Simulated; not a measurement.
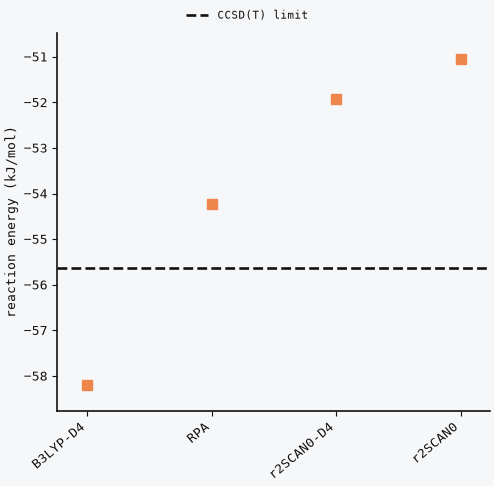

Electronic reaction energy of TiHSeF₃ ([F][Ti]([F])([F])[SeH]) + C₂H₆O (CCO) → C₂H₅F₃OTi (CC[O][Ti]([F])([F])[F]) + H₂Se ([SeH2]) (SMILES in brackets) at several levels (functionals in def2-TZVPP unless a basis is named), isolated molecules at PBE0-D4 triple-zeta geometries, minima by their frequencies, no zero-point or thermal terms. The line is frozen-core CCSD(T) at the basis limit (MP2 extrapolated from triple and quadruple zeta, plus CCSD(T) less MP2 in a smaller set). RPA holds a correlation term that converges slowly with the basis, so part of the distance to the limit is basis error. No dispersion term is added to r2SCAN0. The limit lies 4.1 kJ/mol from CCSD(T)/def2-TZVPP, so the line itself is uncertain by a part of that.

Which level comes closest to the line (CCSD(T) limit), and which misses most?

Closest RPA (−54.2 kJ/mol), against −55.6 kJ/mol; farthest r2SCAN0 (−51.0 kJ/mol).

What do zero-point energy and temperature add?

Zero-point change −10.3 kJ/mol; at 298.15 K and 1 bar the CCSD(T) limit plus thermal terms gives an enthalpy of reaction of −64.0 and a free energy of −66.1 kJ/mol (harmonic PBE0-D4 modes, ideal gas).

Known limits of this run: no scalar relativity up to krypton; outer-core shells are correlated without core-valence functions, which makes the correlated values less sure; one conformer of each flexible molecule.
